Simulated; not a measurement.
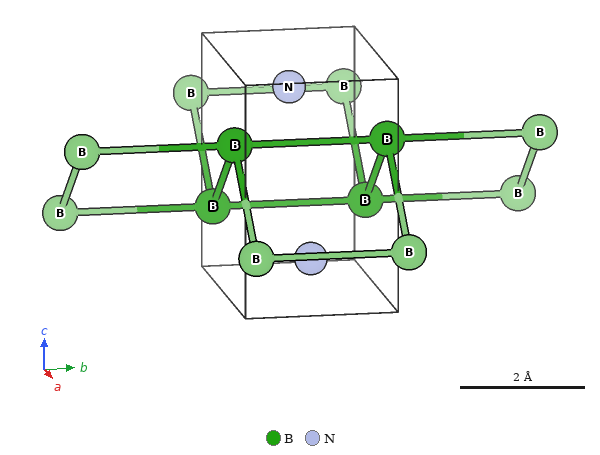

Fig. 1: The input geometry (ball-and-stick view of the cell of the calculation, seen slightly off an axis; neighbours outside the cell are drawn fainter).

**Single-point calculation of BN**

The run: single-point calculation of BN (4 atoms in the cell). Method and program: DFT PBE, scalar-relativistic, plane waves, PAW, spin-polarised.

The structure was built on a prototype by a generator; it need not be a known phase. It belongs to a series of runs on one base structure; here: AuCd (B19) type (Pmma, No. 51). Figures and captions count atoms from 1; the log counts them from 0 in places.

**Input**
```yaml
crystal:
  lattice:
    - [3.7900769112, 0.0, 0.0]
    - [0.0, 2.5081391324, 0.0]
    - [0.0, 0.0, 3.8697003757]
  atoms:
    - { symbol: B, position: [0.75, 0.0, 0.687] }
    - { symbol: B, position: [0.25, 0.0, 0.313] }
    - { symbol: "N", position: [0.75, 0.5, 0.188], spin: 1.0 }
    - { symbol: "N", position: [0.25, 0.5, 0.812], spin: 1.0 }
basis:
  ecutwfc: 420
kpoints:
  mp_grid: { grid: [6, 8, 6] }
hamiltonian:
  xc: pbe
scf:
  occupations: { method: gaussian, width: 0.1 }
  lower_state_search: "off"
output:
  forces: true
  stress: true
  eigenvalues: true
  populations: true
magnetization:
  spin_polarized: true
```

Command:
```bash
dft run input.yaml --threads 1 --pin off --max-ram 2560MiB --backend cpu --events-out ev --progress --plain --runs-dir out
```

**What the program printed**
```
Engine: dft, aarch64-unknown-linux-gnu
Pseudopotentials: kind: paw
Pseudopotential: B, paw, valence charge 3, recommended cutoff 420 eV (normal), B.paw
Pseudopotential: N, paw, valence charge 5, recommended cutoff 420 eV (normal), N.paw
Functional definition: PBE
  parameter kappa = 0.804
  parameter beta = 0.06672455060314922
  exchange = pbe_x(kappa = kappa, mu = beta*pi^2/3)
  correlation = pbe_c(beta = beta)
Crystal: 4 atoms, lattice volume = 36.786 Å³
Basis set: ecut = 420 eV, 717 PW (Γ), exchange–correlation on 54×36×54 points (8 copies of the dense FFT grid, shifted against one another)
Bands: 13, of which v1, the nominal top of the filled ones, is band 8 counted from 1 (7 counted from 0)
Symmetry: 8 space group operations
Space group: Pmma (ITA 51), of the structure as read, at distance tolerance 3.3e-5 Å
Magnetic group: BNS 51.289 (UNI 387), of the structure as read, at distance tolerance 3.3e-5 Å
k-points: 80 of 288
Non-local potential: B, projectors of the file, l = 0: 2, l = 1: 2, l = 2: 1
Non-local potential: N, projectors of the file, l = 0: 2, l = 1: 2, l = 2: 1
PAW form: soft (Blöchl's): semilocal exchange-correlation on the pseudo side does not see the compensation charge
PAW one-centre angular grid: B, 110 points (default); XC on 64 Gauss nodes
PAW one-centre angular grid: N, 110 points (default); XC on 64 Gauss nodes
Initial density: superposition of atomic densities (chi_scale 0.1, normalization cell, long waves kept (reshape's long-wave potential 0.06 eV rms))
Starting moments: Σ|m| = 2 μB on 2 of 4 sites
Initial wavefunctions: pseudopotential atomic-orbital guess
Functional: x = pbe(κ = 0.804, μ = 0.2195149727645171), c = pbe(β = 0.06672455060314922)
iter 1 solved again at ethr=1.59e-3 eV; its pass at ethr=3.10e-3 eV (dr2=2.55e-1 eV) is discarded
SCF iter   1: F=—  HF=-1067.059999 eV  |F-HF|=—  |Δ(HF+E_count)|=         —  Δρ=2.21e-2 (↑2.21e-2 ↓2.20e-2)  dr2=2.54e-1  dr2_m=1.09e-1  M=1.124 μB ∫|m|=1.286 μB  β_m=0.30  ethr=1.59e-3  ⟨swp⟩=1.0  Hψ=13988  notcnv=0
preconditioner: auto → none  [metal: Δε(μ)=0.004 eV  Ē_g=9.223 eV  σ=0.100 eV  W_gap=0.02  n_scr=8 (ndim 8)  ℏωp=24.5 eV  f_vac=0.000  D(μ)=1.57/eV (n_scr^D=10)  sad-step TF]
SCF iter   2: F=—  HF=-1067.084334 eV  |F-HF|=—  |Δ(HF+E_count)|=   2.43e-2  Δρ=1.90e-2 (↑1.90e-2 ↓1.64e-2)  dr2=1.26e-1  dr2_m=7.57e-2  M=1.054 μB ∫|m|=1.204 μB  β_m=0.30  ethr=1.59e-3  ⟨swp⟩=1.2  Hψ=2142  notcnv=0
SCF iter   3: F=—  HF=-1067.088707 eV  |F-HF|=—  |Δ(HF+E_count)|=   4.37e-3  Δρ=1.37e-2 (↑1.17e-2 ↓1.37e-2)  dr2=2.00e-2  dr2_m=5.10e-2  M=0.987 μB ∫|m|=1.136 μB  β_m=0.30  ethr=7.87e-4  ⟨swp⟩=3.0  Hψ=3790  notcnv=0
SCF iter   4: F=—  HF=-1067.106974 eV  |F-HF|=—  |Δ(HF+E_count)|=   1.83e-2  Δρ=1.12e-2 (↑1.12e-2 ↓1.06e-2)  dr2=6.43e-4  dr2_m=3.97e-2  M=0.922 μB ∫|m|=1.063 μB  β_m=0.30  ethr=1.25e-4  ⟨swp⟩=1.6  Hψ=2444  notcnv=0
SCF iter   5: F=—  HF=-1067.121633 eV  |F-HF|=—  |Δ(HF+E_count)|=   1.47e-2  Δρ=9.65e-3 (↑9.42e-3 ↓9.65e-3)  dr2=1.24e-4  dr2_m=3.06e-2  M=0.865 μB ∫|m|=1.004 μB  β_m=0.30  ethr=4.02e-6  ⟨swp⟩=2.2  Hψ=3325  notcnv=0
SCF iter   6: F=—  HF=-1067.132422 eV  |F-HF|=—  |Δ(HF+E_count)|=   1.08e-2  Δρ=8.59e-3 (↑8.59e-3 ↓8.49e-3)  dr2=3.29e-5  dr2_m=2.46e-2  M=0.813 μB ∫|m|=0.948 μB  β_m=0.30  ethr=7.76e-7  ⟨swp⟩=2.0  Hψ=3341  notcnv=0
SCF iter   7: F=—  HF=-1067.140639 eV  |F-HF|=—  |Δ(HF+E_count)|=   8.22e-3  Δρ=7.69e-3 (↑7.69e-3 ↓7.67e-3)  dr2=5.63e-6  dr2_m=1.99e-2  M=0.766 μB ∫|m|=0.898 μB  β_m=0.30  ethr=2.06e-7  ⟨swp⟩=2.0  Hψ=3459  notcnv=0
SCF iter   8: F=—  HF=-1067.147055 eV  |F-HF|=—  |Δ(HF+E_count)|=   6.42e-3  Δρ=7.05e-3 (↑7.05e-3 ↓6.89e-3)  dr2=1.51e-5  dr2_m=1.64e-2  M=0.723 μB ∫|m|=0.851 μB  β_m=0.30  ethr=3.52e-8  ⟨swp⟩=2.7  Hψ=3619  notcnv=0
SCF iter   9: F=—  HF=-1067.152185 eV  |F-HF|=—  |Δ(HF+E_count)|=   5.13e-3  Δρ=6.36e-3 (↑6.31e-3 ↓6.36e-3)  dr2=1.38e-6  dr2_m=1.35e-2  M=0.684 μB ∫|m|=0.808 μB  β_m=0.30  ethr=3.52e-8  ⟨swp⟩=2.6  Hψ=3702  notcnv=0
SCF iter  10: F=—  HF=-1067.156345 eV  |F-HF|=—  |Δ(HF+E_count)|=   4.16e-3  Δρ=5.89e-3 (↑5.89e-3 ↓5.73e-3)  dr2=1.39e-5  dr2_m=1.14e-2  M=0.648 μB ∫|m|=0.768 μB  β_m=0.30  ethr=8.63e-9  ⟨swp⟩=3.4  Hψ=4494  notcnv=0
Mixer restart at iter 10: flushing history
spin-set hold released at iteration 10 (site moments contracting): the magnetisation degrees of freedom join the quasi-Newton model from the next iteration; the mixer history was flushed
SCF iter  11: F=—  HF=-1067.159781 eV  |F-HF|=—  |Δ(HF+E_count)|=   3.44e-3  Δρ=5.37e-3 (↑5.37e-3 ↓5.31e-3)  dr2=1.03e-5  dr2_m=9.62e-3  M=0.615 μB ∫|m|=0.731 μB  β_m=0.19  ethr=8.63e-9  ⟨swp⟩=3.3  Hψ=4275  notcnv=0
SCF iter  12: F=—  HF=-1067.169169 eV  |F-HF|=—  |Δ(HF+E_count)|=   9.39e-3  Δρ=4.56e-3 (↑4.56e-3 ↓3.58e-3)  dr2=6.19e-4  dr2_m=5.56e-3  M=0.502 μB ∫|m|=0.600 μB  β_m=0.18  ethr=8.63e-9  ⟨swp⟩=3.2  Hψ=4792  notcnv=0
SCF iter  13: F=—  HF=-1067.176601 eV  |F-HF|=—  |Δ(HF+E_count)|=   7.43e-3  Δρ=2.92e-3 (↑2.74e-3 ↓2.92e-3)  dr2=5.92e-5  dr2_m=2.65e-3  M=0.365 μB ∫|m|=0.444 μB  β_m=0.67  ethr=8.63e-9  ⟨swp⟩=3.5  Hψ=5032  notcnv=0
SCF iter  14: F=—  HF=-1067.183789 eV  |F-HF|=—  |Δ(HF+E_count)|=   7.19e-3  Δρ=1.26e-3 (↑5.24e-4 ↓1.26e-3)  dr2=1.56e-4  dr2_m=2.39e-4  M=0.095 μB ∫|m|=0.125 μB  β_m=0.68  ethr=8.63e-9  ⟨swp⟩=4.0  Hψ=5889  notcnv=0
SCF iter  15: F=—  HF=-1067.184212 eV  |F-HF|=—  |Δ(HF+E_count)|=   4.24e-4  Δρ=7.68e-4 (↑5.68e-4 ↓7.68e-4)  dr2=1.64e-5  dr2_m=1.46e-4  M=0.047 μB ∫|m|=0.063 μB  β_m=0.84  ethr=8.63e-9  ⟨swp⟩=3.2  Hψ=5092  notcnv=0  defer=3
SCF iter  16: F=—  HF=-1067.184454 eV  |F-HF|=—  |Δ(HF+E_count)|=   2.42e-4  Δρ=4.87e-4 (↑2.69e-4 ↓4.87e-4)  dr2=2.04e-5  dr2_m=4.62e-5  M=0.035 μB ∫|m|=0.043 μB  β_m=0.92  ethr=8.63e-9  ⟨swp⟩=3.4  Hψ=4351  notcnv=0  defer=3
SCF iter  17: F=—  HF=-1067.184544 eV  |F-HF|=—  |Δ(HF+E_count)|=   8.94e-5  Δρ=2.71e-4 (↑1.94e-4 ↓2.71e-4)  dr2=2.09e-5  dr2_m=1.48e-5  M=0.025 μB ∫|m|=0.028 μB  β_m=0.76  ethr=8.63e-9  ⟨swp⟩=3.1  Hψ=4023  notcnv=0  defer=5
SCF iter  18: F=—  HF=-1067.184565 eV  |F-HF|=—  |Δ(HF+E_count)|=   2.12e-5  Δρ=1.82e-4 (↑1.09e-4 ↓1.82e-4)  dr2=1.08e-6  dr2_m=6.87e-6  M=0.017 μB ∫|m|=0.018 μB  β_m=0.86  ethr=8.63e-9  ⟨swp⟩=2.2  Hψ=3391  notcnv=0  defer=5
SCF iter  19: F=—  HF=-1067.184583 eV  |F-HF|=—  |Δ(HF+E_count)|=   1.88e-5  Δρ=8.78e-5 (↑4.00e-5 ↓8.78e-5)  dr2=4.46e-7  dr2_m=1.31e-6  M=0.006 μB ∫|m|=0.006 μB  β_m=0.93  ethr=6.73e-9  ⟨swp⟩=2.4  Hψ=3435  notcnv=0  defer=5
SCF iter  20: F=—  HF=-1067.184587 eV  |F-HF|=—  |Δ(HF+E_count)|=   3.16e-6  Δρ=3.31e-5 (↑1.35e-5 ↓3.31e-5)  dr2=2.80e-7  dr2_m=1.44e-7  M=-0.002 μB ∫|m|=0.002 μB  β_m=0.92  ethr=2.79e-9  ⟨swp⟩=2.7  Hψ=3598  notcnv=0  defer=5
SCF iter  21: F=—  HF=-1067.184587 eV  |F-HF|=—  |Δ(HF+E_count)|=   3.51e-7  Δρ=1.00e-5 (↑9.51e-6 ↓1.00e-5)  dr2=1.05e-7  dr2_m=9.74e-9  M=-0.000 μB ∫|m|=0.001 μB  β_m=0.71  ethr=1.75e-9  ⟨swp⟩=2.0  Hψ=3313  notcnv=0  defer=5
iter 22 did not close the SCF: its close was put off for a magnetic moment that had not settled (scf_convergence_deferred on its scf_iter line)
SCF iter  22: F=-1067.184587 eV  HF=-1067.184587 eV  |F-HF|=6.22e-10  |Δ(HF+E_count)|=   8.82e-9  Δρ=2.90e-6 (↑1.72e-6 ↓2.90e-6)  dr2=1.56e-9  dr2_m=1.03e-9  M=-0.000 μB ∫|m|=0.000 μB  β_m=0.85  ethr=6.25e-10  ⟨swp⟩=4.2  Hψ=6097  notcnv=0
iter 23 did not close the SCF: its close was put off for a magnetic moment that had not settled (scf_convergence_deferred on its scf_iter line)
SCF iter  23: F=-1067.184587 eV  HF=-1067.184587 eV  |F-HF|=5.91e-12  |Δ(HF+E_count)|=   2.81e-9  Δρ=5.51e-7 (↑5.22e-7 ↓5.51e-7)  dr2=1.21e-10  dr2_m=6.12e-11  M=-0.000 μB ∫|m|=0.000 μB  β_m=0.89  ethr=9.77e-12  ⟨swp⟩=1.0  Hψ=6064  notcnv=0
SCF iter  24: F=-1067.184587 eV  HF=-1067.184587 eV  |F-HF|=2.27e-12  |Δ(HF+E_count)|=  1.49e-10  Δρ=1.10e-7 (↑9.11e-8 ↓1.10e-7)  dr2=1.86e-12  dr2_m=2.98e-12  M=0.000 μB ∫|m|=0.000 μB  ethr=1.00e-12  ⟨swp⟩=1.0  Hψ=5921  notcnv=0
WARN: the starting moments were not kept: the SCF closed with an absolute magnetisation of 3.2e-6 μB, where they sum to 2 μB in size (2 sites). That is at most 0.1 of that sum. Measured as dr2_m measures the in/out step, that magnetisation stands 1.8e-12 eV from none, at or under the dr2_threshold of 1.0e-7 eV: it is no larger than a step whose dr2_m would equal this threshold. The system may hold no moment; this SCF shows only that its start led to no more than that. To try another start: raise the starting moments (crystal.atoms[].spin, magnetization.per_species, magnetization.initial_magnetization, or on a non-collinear deck that types none of these the spinor_matrix: blocks that start its atoms; where the total moment is fixed, keep their sum and leave initial_magnetization as it is; typed ones take the place of any that the run laid by itself, positive ones on a crystal's lanthanoids without a Hubbard term where scf.initial_density.shell_occupations: [] is typed) or, if the notice of its spin-set hold's release reads "site moments contracting" or "site moments show no strong build", lengthen the hold (scf.mixing.spin_hold: { on: { confirm: 4 } }). Each may lead to a state that holds a moment. A second SCF, from the converged charge density, with the starting moments and any scf.initial_density.shell_occupations laid on it anew, would have followed, and was not run: the deck does not ask for one (magnetization.retry_lost_moments is false, the default). To let it run, set magnetization.retry_lost_moments: true and run the deck again, where that key's refused combinations let it; where memory then withholds it, that run's warning says so.
SCF 1 converged in 24 iterations: F = -1067.184587 eV  dr2 = 1.86e-12
  greatest PAW one-centre occupation: 0.855 electrons in one spin orbital (limit 2), on the N atom at site 3 (counted from 0), in its partial waves of l = 0
```

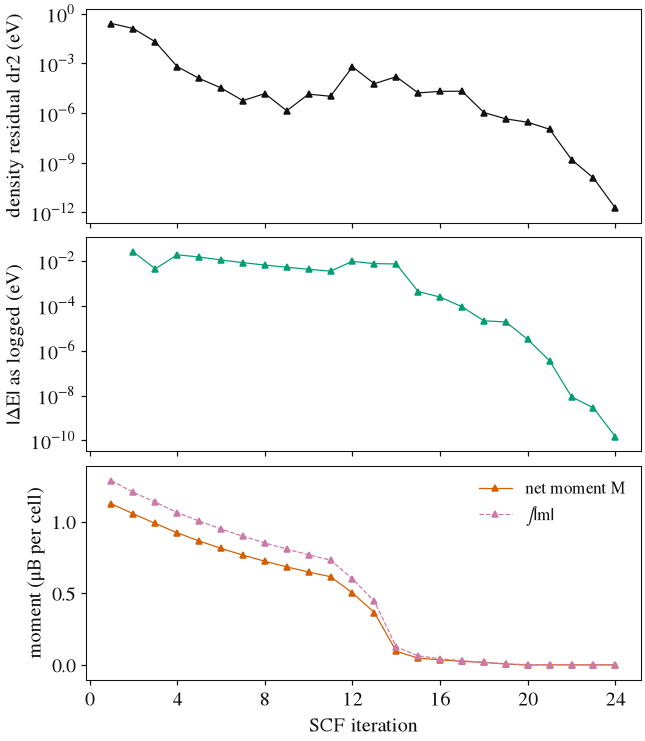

Fig. 2: Convergence of the self-consistent field: density residual dr2, size of the energy change and magnetic moment against the SCF iteration. The residual falls unevenly and jumps up by a factor of two or more 4 times on the way down. The net moment goes from 1.1 to 0.0 μB per cell, and ∫|m| falls to zero.

```
SCF converged after 24 iterations
Magnetization: 0.0000 μB (8.0000 up, 8.0000 down)
Absolute magnetization: 0.0000 μB (∫|ρ↑−ρ↓|, with the PAW one-centre terms)
Spin contamination: 0.0000 ħ² per cell (⟨S²⟩ above its minimum at these occupations)
Per-site moments (μB) at R_I (Å): [(7.757474294180017e-7, 0.9497695933212291), (7.757474294098627e-7, 0.9497695933212291), (4.145380937949344e-7, 0.9497695933212291), (4.145380937637903e-7, 0.9497695933212291)]
Free energy (F): -1067.184587 eV
Harris-Foulkes:  -1067.184587 eV  (|F-HF|=2.27e-12)
Internal energy: -1067.171060 eV  (E = F + TS)
E sigma→0 (E₀):  -1067.177824 eV
Entropy (-TS):   -0.013527 eV (-3.382 meV/atom)
Fermi energy:    6.768196 eV
--- Per-component energies (eV) ---
  E_band       = 6.757129
  E_kinetic    = 308.497083
  E_local      = -352.505799  (includes V_loc(G=0)·N_el)
  E_nonlocal   = 120.793416
  E_hartree    = 89.845490
  E_xc         = -171.264570
  E_vxc        = -211.784892  (∫ρ·V_xc dr)
  E_paw        = -406.550722  (= ΣΔE_a)
  E_vpaw       = -37.933787  (= ΣTr[D̂ρ^β])
  E_aug_tail   = 0.000150  (compensation charges beyond the density's cutoff)
  E_ewald      = -655.986108
  E_smearing   = -0.013527  (= −TS)
  E_closure    = -0.000000  (closes the sum)
  Σ components = -1067.184587   (vs F -1067.184587, Δ=0.00e0)
--- Forces (eV/Å), atoms counted from 1 ---
  atom   1  B      0.00000000     0.00000000     0.06995213
  atom   2  B      0.00000000     0.00000000    -0.06995213
  atom   3  N      0.00000000     0.00000000     1.16655330
  atom   4  N      0.00000000     0.00000000    -1.16655330
  max |Σ_I F_I| component: 0.00e0 eV/Å
--- Stress (GPa, compression-positive) ---
      -33.830983       0.000000       0.000000
        0.000000     -28.989221       0.000000
        0.000000       0.000000     -41.424886
  P = ⅓ Tr σ = -34.7484 GPa (-347.484 kbar)
--- Band table (eV; the first three rows and the last of 160) ---
  k-point 0 ↑: bands = ["-10.0771", "-6.0962", "-0.0371", "0.4598", "2.2619", "4.5921", "5.5255", "5.5904", "6.4580", "8.2069", "10.5210", "12.7537", "14.3235"]
  k-point 1 ↑: bands = ["-9.8999", "-6.4269", "-0.4813", "0.6745", "3.1422", "3.7380", "4.9144", "6.5798", "6.9587", "8.1411", "10.8792", "12.2124", "13.8085"]
  k-point 2 ↑: bands = ["-9.4101", "-7.2287", "-0.7290", "1.2997", "2.0947", "3.6598", "5.8649", "6.8985", "7.9307", "8.7059", "10.7221", "11.4191", "12.5585"]
  k-point 79 ↓: bands = ["-5.7755", "-5.7755", "0.7814", "0.7814", "0.8507", "0.8507", "3.5964", "3.5964", "7.6893", "7.6893", "11.2303", "11.2303", "12.1533"]
--- Löwdin populations: 4 sites ---
  site symbol       q [e]    m [muB]
     0      B      2.7623     0.0000
     1      B      2.7623     0.0000
     2      N      5.2052     0.0000
     3      N      5.2052     0.0000
  spilling = 0.004060 (of n_electrons = 16.000000)
```

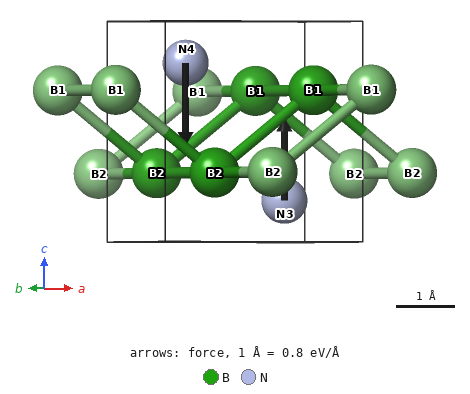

Fig. 3: Forces on the atoms as black arrows (ball-and-stick view of the cell of the calculation, seen at an oblique angle; neighbours outside the cell are drawn fainter; atoms are numbered from 1 in the order of the input); the smallest are left out. The largest act on N3, N4 (1.17 eV/Å). The geometry is not a stationary point of this energy.

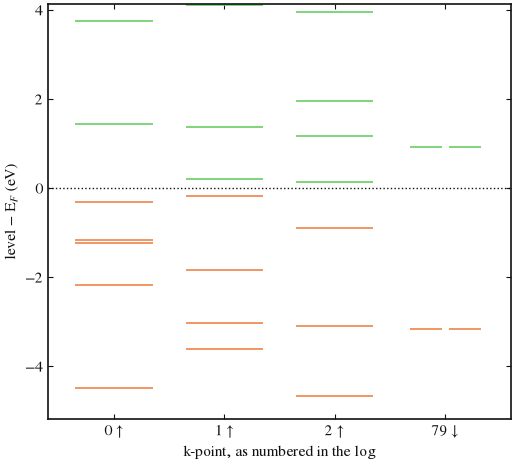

Fig. 4: Kohn–Sham levels near the Fermi level (dotted) at the few k-points that the log prints; levels within 0.02 eV of each other stand side by side. The system is metallic on the full mesh.

**Summary**

```json
{"quantity": "outcome", "value": "converged"}
{"quantity": "space group (tolerance 0.01 Å)", "value": "Pmma (51)"}
{"quantity": "electrons treated", "value": "16"}
{"quantity": "free energy", "value": "−1067.1846 eV"}
{"quantity": "Fermi energy", "value": "6.768 eV"}
{"quantity": "gap on the k-point mesh", "value": "none (metallic)"}
{"quantity": "net moment of the cell", "value": "0.00 μB"}
{"quantity": "integrated absolute moment", "value": "0.00 μB"}
{"quantity": "pressure", "value": "−34.75 GPa"}
{"quantity": "largest force (length of the vector)", "value": "1.167 eV/Å"}
{"quantity": "hardware", "value": "1 thread of Arm Neoverse V1, 24 GiB of memory available, shared host"}
{"quantity": "wall time", "value": "13 s"}
{"quantity": "peak memory", "value": "0.32 GiB"}
```

**Remarks**

Warnings of the run: some starting moments were not kept. The cell is under a tension of 35 GPa at this level, so it is not at its equilibrium volume.
